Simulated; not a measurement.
# Stack of 1T-CaBr2 under 1T-CdI2, shifted by two thirds of the diagonal in a perpendicular field

What dipole does a perpendicular field induce in the stack of 1T-CaBr2 under 1T-CdI2, shifted by two thirds of the diagonal, and does the gap follow? A positive field points along +c.

Main program and level: unnamed code; plane-wave DFT, PBE-D3(BJ), built-in PAW.

### 1. Set-up

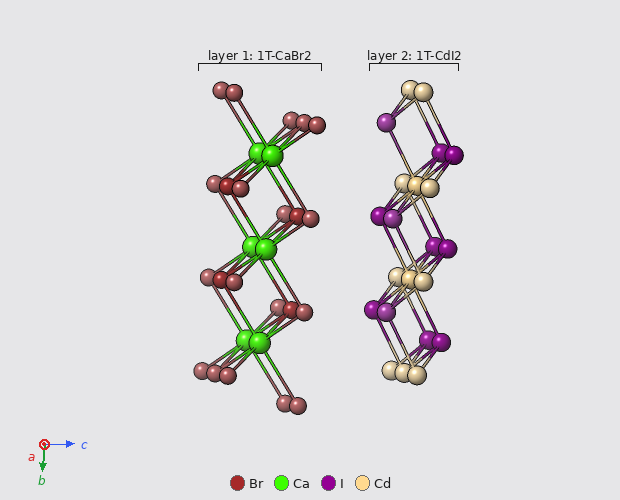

The starting structure, seen from the side, with the c axis across the page (bromine red, calcium green, iodine purple, cadmium orange). 1×2×1 cells are drawn. Some periodic images of atoms are drawn too.

The cell holds 6 atoms: 2 Br, 1 Ca, 2 I and 1 Cd. Its edges and angles: a = 4.300 Å, b = 4.300 Å, c = 48.397 Å, α = 90.0°, β = 90.0°, γ = 120.0°. Regions: layer 1: 1T-CaBr2, 3 atoms (2 Br and 1 Ca); layer 2: 1T-CdI2, 3 atoms (2 I and 1 Cd). Vacuum lies along c.

### 2. Relaxing the slab

The starting cell is a guess, so the in-plane lattice and the atoms are relaxed first, with the slab cut off from its images along the normal.

The input, input.yaml:

```yaml
crystal:
  lattice:
    - [4.3, 0.0, 0.0]
    - [-2.15, 3.7239092363, 0.0]
    - [0.0, 0.0, 48.3968577032]
  atoms:
    - { symbol: Br, position: [0.6666666667, 0.3333333333, 0.4101505953] }
    - { symbol: Ca, position: [0.0, 0.0, 0.4413915187] }
    - { symbol: Br, position: [0.3333333333, 0.6666666667, 0.472632442] }
    - { symbol: I, position: [0.3333333333, 0.6666666667, 0.5397855622] }
    - { symbol: Cd, position: [0.6666666667, 0.3333333333, 0.5648174834] }
    - { symbol: I, position: [0.0, 0.0, 0.5898494047] }
  periodic: [true, true, false]
kpoints:
  mp_grid: { grid: [12, 12, 1] }
hamiltonian:
  xc: pbe
  dispersion: d3bj
scf:
  occupations: { method: fermi_dirac, width: 0.05 }
  convergence: { dr2_threshold: 1.0e-09 }
relax:
  f_tol: 0.004
  max_steps: 90
  cell: {}
output:
  write_potential: true
  write_density: true
  volumetric_format: npy
```

On the command line:

```
dft run input.yaml --threads 4 --pin off --max-ram 6144MiB --backend cpu --events-out ev --progress --plain --runs-dir out
```

Numbers of over 12 decimals in the logs are rounded to 6 here.

The log of the run:

```text
Warning: relax.cell: scf.convergence.dr2_threshold = 1e-9 eV is looser than the 1.71638221065e-10 eV advised for a relaxation that steers and ends on the stress (1e-10 eV for each atom of the cell: 6, times the square of relax.cell.stress_2d_tol = 0.05 N/m over 18.7 Å (the atoms' height at the walk's start and 5 Å past either face), 2.674e-2 GPa, over a crystal's default 0.05). What an SCF threshold leaves in a stress goes as its square root, and in the free energy as the threshold itself, and one threshold admits the most on a small cell: [figures from the program's tests cut] Set scf.convergence.dr2_threshold to 1.71638221065e-10 eV or tighter. [rest of the remark cut]
Engine: dft, x86_64-unknown-linux-gnu
Pseudopotentials: kind: paw
Pseudopotential: Br, paw, valence charge 7, recommended cutoff 420 eV (normal), Br.paw
Pseudopotential: Ca, paw, valence charge 10, recommended cutoff 420 eV (normal), Ca.paw
Pseudopotential: I, paw, valence charge 17, recommended cutoff 420 eV (normal), I.paw
Pseudopotential: Cd, paw, valence charge 20, recommended cutoff 420 eV (normal), Cd.paw
Functional definition: PBE
  parameter kappa = 0.804
  parameter beta = 0.066725
  exchange = pbe_x(kappa = kappa, mu = beta*pi^2/3)
  correlation = pbe_c(beta = beta)
Crystal: 6 atoms, lattice volume = 774.970 Å³
Basis set: ecut = 420 eV, 15071 PW (Γ), exchange–correlation on 60×60×648 points (8 copies of the dense FFT grid, shifted against one another)
Bands: 47, of which v1, the nominal top of the filled ones, is band 39 counted from 1 (38 counted from 0)
Symmetry: 6 space group operations
Space group: P3m1 (ITA 156), of the structure as read, at distance tolerance 9.2e-5 Å
k-points: 19 of 144 (time reversal used)
Non-local potential: Br, projectors of the file, l = 0: 2, l = 1: 2, l = 2: 2
Non-local potential: Ca, projectors of the file, l = 0: 3, l = 1: 2, l = 2: 2
Non-local potential: I, projectors of the file, l = 0: 2, l = 1: 2, l = 2: 2, l = 3: 2
Non-local potential: Cd, projectors of the file, l = 0: 3, l = 1: 2, l = 2: 2, l = 3: 1
PAW form: soft (Blöchl's): semilocal exchange-correlation on the pseudo side does not see the compensation charge
PAW one-centre angular grid: Br, 110 points (default); XC on 64 Gauss nodes
PAW one-centre angular grid: Ca, 110 points (default); XC on 64 Gauss nodes
PAW one-centre angular grid: I, 590 points (default); XC on 64 Gauss nodes
PAW one-centre angular grid: Cd, 590 points (default); XC on 64 Gauss nodes
Initial density: superposition of atomic densities (neutral atoms: chi_scale 0, normalization atom), corrected by the library's trained network
Initial wavefunctions: pseudopotential atomic-orbital guess
Functional: x = pbe(κ = 0.804, μ = 0.219515), c = pbe(β = 0.066725)
SCF iter   1: F=—  HF=-30671.049351 eV  |F-HF|=—  |Δ(HF+E_count)|=         —  Δρ=6.94e-4  dr2=8.36e-3  ethr=1.77e-3  ⟨swp⟩=24.6  Hψ=7592  notcnv=0  defer=12
preconditioner: auto → Resta (q_TF=auto, 1.861 Å⁻¹)  ε∞=1.7  [insulator: Δε(μ)=2.584 eV  Ē_g=10.607 eV  σ=0.050 eV  W_gap=1.00  n_scr=106 (ndim 8)  ℏωp=8.6 eV  f_vac=0.746  D(μ)=0.00/eV (n_scr^D=0)  ε∞_Penn≈1.7  vacuum switching on, ρ_ref=8.2e-3 e/Å³]
SCF iter   2: F=—  HF=-30671.054130 eV  |F-HF|=—  |Δ(HF+E_count)|=   4.78e-3  Δρ=3.72e-4  dr2=2.47e-3  ethr=1.07e-5  ⟨swp⟩=3.8  Hψ=2549  notcnv=0  defer=35
SCF iter   3: F=—  HF=-30671.054043 eV  |F-HF|=—  |Δ(HF+E_count)|=   8.69e-5  Δρ=1.98e-4  dr2=5.17e-4  ethr=3.17e-6  ⟨swp⟩=3.5  Hψ=1666  notcnv=0  defer=35
SCF iter   4: F=—  HF=-30671.054201 eV  |F-HF|=—  |Δ(HF+E_count)|=   1.58e-4  Δρ=9.09e-5  dr2=8.20e-5  ethr=6.63e-7  ⟨swp⟩=3.6  Hψ=1870  notcnv=0  defer=35
SCF iter   5: F=—  HF=-30671.054244 eV  |F-HF|=—  |Δ(HF+E_count)|=   4.31e-5  Δρ=2.77e-5  dr2=5.37e-6  ethr=1.05e-7  ⟨swp⟩=3.5  Hψ=1684  notcnv=0  defer=35
SCF iter   6: F=—  HF=-30671.054085 eV  |F-HF|=—  |Δ(HF+E_count)|=   1.59e-4  Δρ=1.01e-5  dr2=8.30e-7  ethr=6.89e-9  ⟨swp⟩=2.9  Hψ=1741  notcnv=0  defer=38
SCF iter   7: F=—  HF=-30671.054086 eV  |F-HF|=—  |Δ(HF+E_count)|=   9.61e-7  Δρ=2.82e-6  dr2=1.11e-7  ethr=1.06e-9  ⟨swp⟩=3.1  Hψ=1506  notcnv=0  defer=38
SCF iter   8: F=—  HF=-30671.054086 eV  |F-HF|=—  |Δ(HF+E_count)|=   5.04e-8  Δρ=1.17e-6  dr2=1.43e-8  ethr=1.43e-10  ⟨swp⟩=3.1  Hψ=1633  notcnv=0  defer=38
SCF iter   9: F=—  HF=-30671.054086 eV  |F-HF|=—  |Δ(HF+E_count)|=   2.80e-8  Δρ=3.59e-7  dr2=1.14e-9  ethr=1.83e-11  ⟨swp⟩=2.7  Hψ=1461  notcnv=0  defer=38
SCF iter  10: F=-30671.054086 eV  HF=-30671.054086 eV  |F-HF|=1.25e-9  |Δ(HF+E_count)|=   4.74e-9  Δρ=1.17e-7  dr2=8.73e-11  ethr=1.28e-12  ⟨swp⟩=12.1  Hψ=6387  notcnv=0
SCF 1 converged in 10 iterations: F = -30671.054086 eV  dr2 = 8.73e-11
  greatest PAW one-centre occupation: 1.000 electrons in one spin orbital (limit 2), on the Cd atom at site 4 (counted from 0), in its partial waves of l = 0
relax step   1: F+E_penalty+E_count = -30671.05408627 eV  Δ(F+E_penalty+E_count) = +0.000e0 eV  max|allowed force component| = 3.370e0 eV/Å  Δτ_max = 0.0000 Å  P = +8.109 N/m  Ω = 774.970 Å³  fix = [c, alpha, beta]  reactions: c +0.000 N/m  (10 SCF iters, accepted)
Crystal: 6 atoms, lattice volume = 782.903 Å³
Basis set: ecut = 420 eV, 15311 PW (Γ), exchange–correlation on 60×60×648 points (8 copies of the dense FFT grid, shifted against one another)
Initial density: handed on by an earlier stage of this run
Initial wavefunctions: those handed on with the density
iter 1 solved again at ethr=2.47e-5 eV; its pass at ethr=3.10e-3 eV (dr2=1.93e-2 eV) is discarded
SCF iter   1: F=—  HF=-30671.902059 eV  |F-HF|=—  |Δ(HF+E_count)|=         —  Δρ=1.59e-3  dr2=1.79e-2  ethr=2.47e-5  ⟨swp⟩=4.4  Hψ=6461  notcnv=0
preconditioner: auto → Resta (q_TF=auto, 1.858 Å⁻¹)  ε∞=1.7  [insulator: Δε(μ)=2.502 eV  Ē_g=10.449 eV  σ=0.050 eV  W_gap=1.00  n_scr=106 (ndim 8)  ℏωp=8.6 eV  f_vac=0.742  D(μ)=0.00/eV (n_scr^D=0)  ε∞_Penn≈1.7  vacuum switching on, ρ_ref=7.9e-3 e/Å³]
SCF iter   2: F=—  HF=-30671.899983 eV  |F-HF|=—  |Δ(HF+E_count)|=   2.08e-3  Δρ=7.86e-4  dr2=4.59e-3  ethr=2.29e-5  ⟨swp⟩=3.8  Hψ=1510  notcnv=0  defer=1
SCF iter   3: F=—  HF=-30671.899932 eV  |F-HF|=—  |Δ(HF+E_count)|=   5.10e-5  Δρ=3.82e-4  dr2=2.13e-3  ethr=5.89e-6  ⟨swp⟩=3.2  Hψ=1700  notcnv=0  defer=1
SCF iter   4: F=—  HF=-30671.899823 eV  |F-HF|=—  |Δ(HF+E_count)|=   1.10e-4  Δρ=1.02e-4  dr2=1.72e-4  ethr=2.74e-6  ⟨swp⟩=3.3  Hψ=1483  notcnv=0  defer=1
SCF iter   5: F=—  HF=-30671.899798 eV  |F-HF|=—  |Δ(HF+E_count)|=   2.49e-5  Δρ=4.32e-5  dr2=8.60e-6  ethr=2.21e-7  ⟨swp⟩=3.1  Hψ=1555  notcnv=0  defer=1
[...]
[... from here on, the SCF cycles and remarks between the steps are left out ...]
relax step   4: F+E_penalty+E_count = -30672.56628761 eV  Δ(F+E_penalty+E_count) = -2.355e-1 eV  max|allowed force component| = 4.354e-1 eV/Å  Δτ_max = 0.1946 Å  P = +0.187 N/m  Ω = 785.108 Å³  energy of the carried Pulay correction = -3.441e-4 eV  fix = [c, alpha, beta]  reactions: c +0.000 N/m  (10 SCF iters, accepted)
relax step   5: F+E_penalty+E_count = -30672.71190056 eV  Δ(F+E_penalty+E_count) = -1.456e-1 eV  max|allowed force component| = 1.904e-1 eV/Å  Δτ_max = 0.1927 Å  P = -0.545 N/m  Ω = 778.266 Å³  energy of the carried Pulay correction = -1.123e-4 eV  fix = [c, alpha, beta]  reactions: c -0.000 N/m  (10 SCF iters, accepted)
relax step   6: F+E_penalty+E_count = -30672.80195772 eV  Δ(F+E_penalty+E_count) = -9.006e-2 eV  max|allowed force component| = 9.138e-2 eV/Å  Δτ_max = 0.2000 Å  P = -0.464 N/m  Ω = 762.670 Å³  energy of the carried Pulay correction = +4.235e-4 eV  fix = [c, alpha, beta]  reactions: c -0.000 N/m  (10 SCF iters, accepted)
relax step   7: F+E_penalty+E_count = -30672.82575551 eV  Δ(F+E_penalty+E_count) = -2.380e-2 eV  max|allowed force component| = 8.652e-2 eV/Å  Δτ_max = 0.1332 Å  P = -0.157 N/m  Ω = 749.695 Å³  energy of the carried Pulay correction = +8.776e-4 eV  fix = [c, alpha, beta]  reactions: c -0.000 N/m  (10 SCF iters, accepted)
relax step   8: F+E_penalty+E_count = -30672.83101919 eV  Δ(F+E_penalty+E_count) = -5.264e-3 eV  max|allowed force component| = 1.698e-2 eV/Å  Δτ_max = 0.0716 Å  P = +0.050 N/m  Ω = 748.037 Å³  energy of the carried Pulay correction = +9.363e-4 eV  fix = [c, alpha, beta]  reactions: c +0.000 N/m  (9 SCF iters, accepted)
relax step   9: F+E_penalty+E_count = -30672.83131843 eV  Δ(F+E_penalty+E_count) = -2.992e-4 eV  max|allowed force component| = 2.783e-3 eV/Å  Δτ_max = 0.0186 Å  P = +0.003 N/m  Ω = 747.884 Å³  energy of the carried Pulay correction = +9.417e-4 eV  fix = [c, alpha, beta]  reactions: c +0.000 N/m  (8 SCF iters, accepted)
relax step  10: F+E_penalty+E_count = -30672.83134761 eV  Δ(F+E_penalty+E_count) = -2.918e-5 eV  max|allowed force component| = 1.423e-3 eV/Å  Δτ_max = 0.0074 Å  P = -0.006 N/m  Ω = 747.844 Å³  energy of the carried Pulay correction = +9.431e-4 eV  fix = [c, alpha, beta]  reactions: c +0.000 N/m  (7 SCF iters, accepted)
Initial wavefunctions: pseudopotential atomic-orbital guess (no wavefunctions were taken with the density)
iter 1 solved again at ethr=7.30e-7 eV; its pass at ethr=3.10e-3 eV (dr2=5.69e-4 eV) is discarded
SCF iter   1: F=—  HF=-30672.830617 eV  |F-HF|=—  |Δ(HF+E_count)|=         —  Δρ=2.35e-5  dr2=6.86e-7  ethr=7.30e-7  ⟨swp⟩=5.5  Hψ=10452  notcnv=0  defer=1
eigensolver tolerance schedule: the retry pair's looser diagonalisation over-reported the residual by 828.74 of it (diagonalisation noise at 0.24 of the residual, at the tolerance the schedule requests for it); recorded, not acted on — ethr = c·dr2/N_el stays at c = 1.0e-1
SCF iter   2: F=—  HF=-30672.830456 eV  |F-HF|=—  |Δ(HF+E_count)|=   1.61e-4  Δρ=1.07e-5  dr2=1.77e-7  ethr=8.80e-10  ⟨swp⟩=4.3  Hψ=2508  notcnv=0
SCF iter   3: F=—  HF=-30672.830456 eV  |F-HF|=—  |Δ(HF+E_count)|=   1.88e-7  Δρ=3.34e-6  dr2=2.52e-8  ethr=2.27e-10  ⟨swp⟩=2.7  Hψ=1609  notcnv=0
SCF iter   4: F=—  HF=-30672.830456 eV  |F-HF|=—  |Δ(HF+E_count)|=   1.29e-8  Δρ=5.63e-7  dr2=6.13e-9  ethr=3.23e-11  ⟨swp⟩=2.7  Hψ=1794  notcnv=0
SCF iter   5: F=-30672.830456 eV  HF=-30672.830456 eV  |F-HF|=3.82e-10  |Δ(HF+E_count)|=  3.42e-10  Δρ=2.97e-7  dr2=9.05e-10  ethr=1.28e-12  ⟨swp⟩=17.0  Hψ=7908  notcnv=0
SCF 11 converged in 5 iterations: F = -30672.830456 eV  dr2 = 9.05e-10
relax step  11: F+E_penalty+E_count = -30672.83045634 eV  Δ(F+E_penalty+E_count) = +8.913e-4 eV  max|allowed force component| = 1.363e-3 eV/Å  Δτ_max = 0.0000 Å  P = -0.007 N/m  Ω = 747.844 Å³  fix = [c, alpha, beta]  reactions: c +0.000 N/m  stress off target by 6.52e-3 N/m on what of the cell is left free  SCF on the basis re-selected at this cell (its energy is not comparable with the rows above)  (5 SCF iters)
basis re-selected at this cell: Δ(F+E_penalty+E_count) = +8.913e-4 eV, ΔP = -0.001 N/m vs the last step (what re-selecting the basis moved, of the pressure what is left beyond the Pulay correction that the steps carried, after the strain that the cell walked since its last selection, with what the two solves' SCF thresholds leave and, on support functions, any second-order correction that the steps lacked; it is no m [...]
WARN: The output density's exchange-correlation potential varies sharply where the density is thin. Do not read a vacuum level from v_tot or v_xc, or from such a field of the output density. On a cell that repeats whose density bears no net charge and no dipole along the vacuum's axis use v_es (v_loc + v_h of the components); under efield.dipole_correction with no amplitude use v_es + v_field, which holds any externa [...]
SCF converged after 5 iterations
Free energy (F): -30672.830456 eV
Harris-Foulkes:  -30672.830456 eV  (|F-HF|=3.82e-10)
Internal energy: -30672.830456 eV  (E = F + TS)
E sigma→0 (E₀):  -30672.830456 eV
Fermi energy:    -4.997759 eV
--- Per-component energies (eV) ---
  E_band       = -2367.765532
  E_kinetic    = 1427.394858
  E_local      = -295017.996764  (includes V_loc(G=0)·N_el)
  E_nonlocal   = 56.882926
  E_hartree    = 146742.697900
  E_xc         = -1099.349011
  E_vxc        = -857.293405  (∫ρ·V_xc dr)
  E_paw        = -19068.136074  (= ΣΔE_a)
  E_vpaw       = -1462.152217  (= ΣTr[D̂ρ^β])
  E_aug_tail   = 0.000014  (compensation charges beyond the density's cutoff)
  E_ewald      = 136287.085282
  E_disp       = -1.409588  (pairwise vdW)
  E_smearing   = -0.000000  (= −TS)
  E_closure    = -0.000000  (closes the sum)
  Σ components = -30672.830456   (vs F -30672.830456, Δ=0.00e0)
--- Forces (eV/Å), atoms counted from 1 ---
  atom   1  Br    -0.00000000    -0.00000000    -0.00046603
  atom   2  Ca     0.00000000     0.00000000     0.00024892
  atom   3  Br     0.00000000     0.00000000    -0.00016577
  atom   4  I      0.00000000     0.00000000     0.00077550
  atom   5  Cd     0.00000000     0.00000000     0.00097012
  atom   6  I     -0.00000000    -0.00000000    -0.00136248
  max |Σ_I F_I| component: 2.63e-7 eV/Å
--- 2D stress c σ (N/m, compression-positive) ---
       -0.006523       0.000000       0.000000
        0.000000      -0.006523       0.000000
        0.000000       0.000000       0.000000
  P = ½ c Tr σ = -0.0065 N/m
--- Band table (eV; the first three rows and the last of 19) ---
  k-point 0: bands = [... 35 lower, -6.5211, -6.5211, -6.2389, -6.2389, -3.3353, -2.2047, -1.8637 (-1.8637°), -1.8637 (-1.8637°), ... 4 higher]
  k-point 1: bands = [... 35 lower, -6.8213, -6.6199, -6.4567, -6.2388, -3.1299, -2.0539, -1.8890 (-1.8890°), -1.7894 (-1.7894°), ... 4 higher]
  k-point 2: bands = [... 35 lower, -7.0282, -6.9146, -6.8452, -6.2706, -2.8560, -2.1418, -1.5900 (-1.5900°), -1.5088 (-1.5088°), ... 4 higher]
  k-point 18: bands = [... 35 lower, -8.1595, -8.1369, -6.9064, -6.8576, -3.2027, -1.5712, -1.4094, -1.4090, ... 4 higher]
  ° read free of the cell's end (the report's vacuum.weakly_bound_levels)
--- Relaxed structure (10 steps of the walk, 10 accepted, 1 SCFs on fresh bases) ---
  F+E_penalty+E_count = -30672.83045634 eV   max|allowed force component| = 1.363e-3 eV/Å   (the final SCF, on the basis selected at the relaxed cell)
  cell:  # Å, volume = 747.8438 Å³
    - [4.224074, 0, 0.0]
    - [-2.112037, 3.658156, 0.0]
    - [0.0, 0.0, 48.3968577032]
  atoms:
    - { symbol: Br, position: [0.666667, 0.333333, 0.395286] }
    - { symbol: Ca, position: [0, 0, 0.427807] }
    - { symbol: Br, position: [0.333333, 0.666667, 0.460243] }
    - { symbol: I, position: [0.333333, 0.666667, 0.542386] }
    - { symbol: Cd, position: [0.666667, 0.333333, 0.578417] }
    - { symbol: I, position: [0, 0, 0.614487] }
```

Elapsed: 7.4 min, on 4 threads of Intel Xeon at 2.50GHz (Skylake/Cascade Lake), shared host; peak memory 1.5 GiB; 26 min of CPU time.

The steps of the relaxation:

```csv
step,energy less that of the first step (eV),largest force component (eV/Å),volume (Å³)
1,0.0000,3.3697,774.97
2,-0.8455,1.8910,782.90
3,-1.2767,1.0114,785.85
4,-1.5122,0.4354,785.11
5,-1.6578,0.1904,778.27
6,-1.7479,0.0914,762.67
7,-1.7717,0.0865,749.70
8,-1.7769,0.0170,748.04
9,-1.7772,0.0028,747.88
10,-1.7773,0.0014,747.84
11*,-1.7764,0.0014,747.84
```

Relaxation steps marked * repeat the geometry before them on a plane-wave basis chosen anew for their cell, so energy and pressure can jump there.

Forces are held to the 6 operations that the run works with; a distortion that breaks them can't arise in this run.

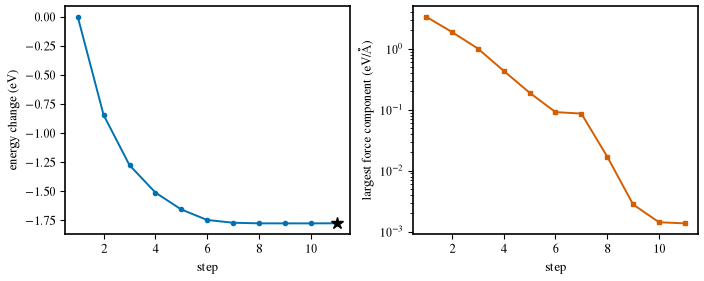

Energy and largest force along the relaxation. Stars mark steps on a basis chosen anew.

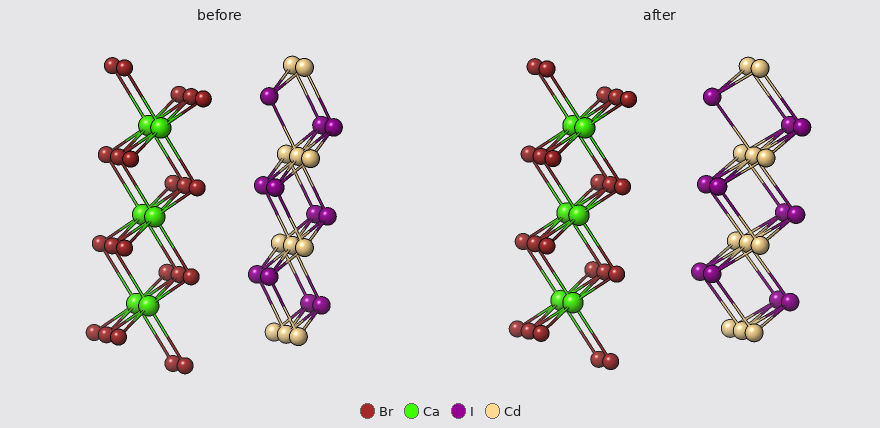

The structure before and after the relaxation, drawn at the same scale.

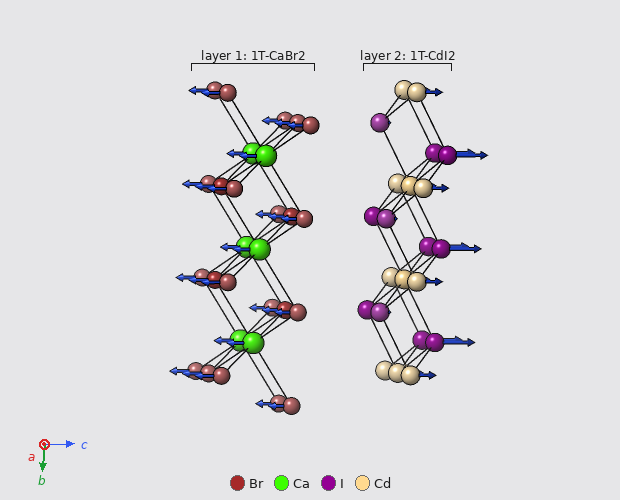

Displacements in the relaxation, exaggerated, measured against the changing cell; the longest in the cell stands for 1.19 Å. 1×2×1 cells are drawn. Some periodic images of atoms are drawn too.

```csv
cell as run,before,after,change
a (Å),4.300,4.224,-1.8 %
b (Å),4.300,4.224,-1.8 %
```

The atoms that moved most (Å, along periodic axes as changes of fractional coordinates times the final cell, across vacuum about the mean position):

```csv
atom,dx,dy,dz,length
I6,0.000,0.000,1.192,1.192
Br1,0.000,0.000,-0.719,0.719
Cd5,0.000,0.000,0.658,0.658
Ca2,0.000,0.000,-0.657,0.657
Br3,0.000,0.000,-0.600,0.600
I4,0.000,0.000,0.126,0.126
```

Final coordinates:

```cif
data_structure
_symmetry_space_group_name_H-M 'P 1'
_symmetry_Int_Tables_number 1
_cell_length_a 4.2241
_cell_length_b 4.2241
_cell_length_c 48.3969
_cell_angle_alpha 90.000
_cell_angle_beta 90.000
_cell_angle_gamma 120.000
_cell_volume 747.84
loop_
_atom_site_label
_atom_site_type_symbol
_atom_site_fract_x
_atom_site_fract_y
_atom_site_fract_z
_atom_site_occupancy
Br1 Br 0.66667 0.33333 0.39529 1
Ca2 Ca 0.00000 0.00000 0.42781 1
Br3 Br 0.33333 0.66667 0.46024 1
I4 I 0.33333 0.66667 0.54239 1
Cd5 Cd 0.66667 0.33333 0.57842 1
I6 I 0.00000 0.00000 0.61449 1
```

Numbers from this step:

```yaml
gap_on_the_k_mesh: 2.422 eV
```

The lattice constant a goes from 4.300 to 4.224 Å.

[end of part 1 of 2]

[Logs are printed without paths, hosts, clocks, repeated set-up lines and the standing remarks that a program may print on its own settings, such as how far it seeks lower states.]

[Hosts, paths, dates, database ids (printed as entryN), source tags and the programs' standing remarks are cut or masked in the printed files.]

[Maps of the electrostatic potential energy from the program leave out the sawtooth potential of an applied field or a dipole correction, so their vacuum need not be flat; planar profiles and work functions include it.]
